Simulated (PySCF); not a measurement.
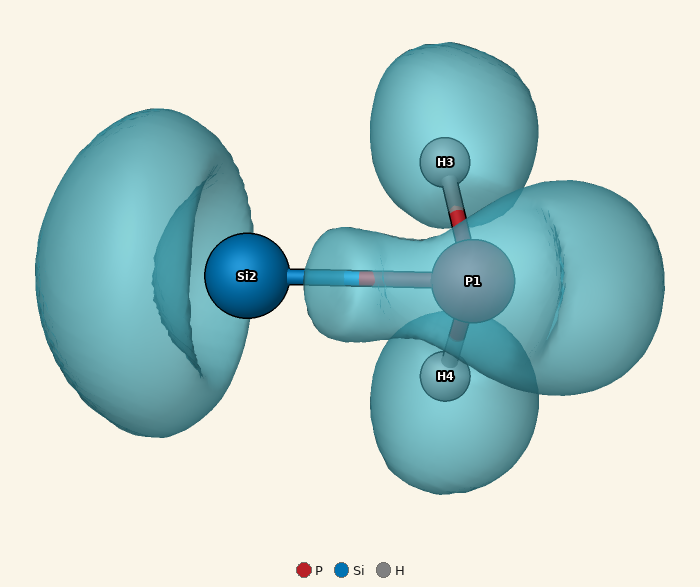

H₂PSi (SMILES [Si]=[PH2+]) (charge +1). Isosurface of the electron localisation function at 0.85 (cyan), seen across its widest extent. Only the valence region is drawn (cores and ρ < 0.01 e/Å³ removed).

Geometry: B3LYP-D4/def2-TZVP.

The calculation used PySCF, Gaussian-basis quantum chemistry of an isolated molecule with PySCF, energy and nuclear gradient, functional PBE0.

Identify the bonds, lone pairs and shells in this picture.

At this value the surface marks out two regions around hydrogen nuclei, one region on P in which the atom's valence shell and bonds are merged and one lobe on Si, pointing away from the bonds (lone pairs).

Values along some short contacts:
Si–P (2.18 Å): the ELF peaks at about 0.85 between the atoms; a shared electron pair. P–H (1.46 Å): the ELF climbs to about 1 towards the hydrogen, as it does in any bond to H.

The PySCF run behind this (4 atoms in its input) needed 5.7 s of wall time on 2 threads of Arm Neoverse V1. The host was shared, so the time is rough.
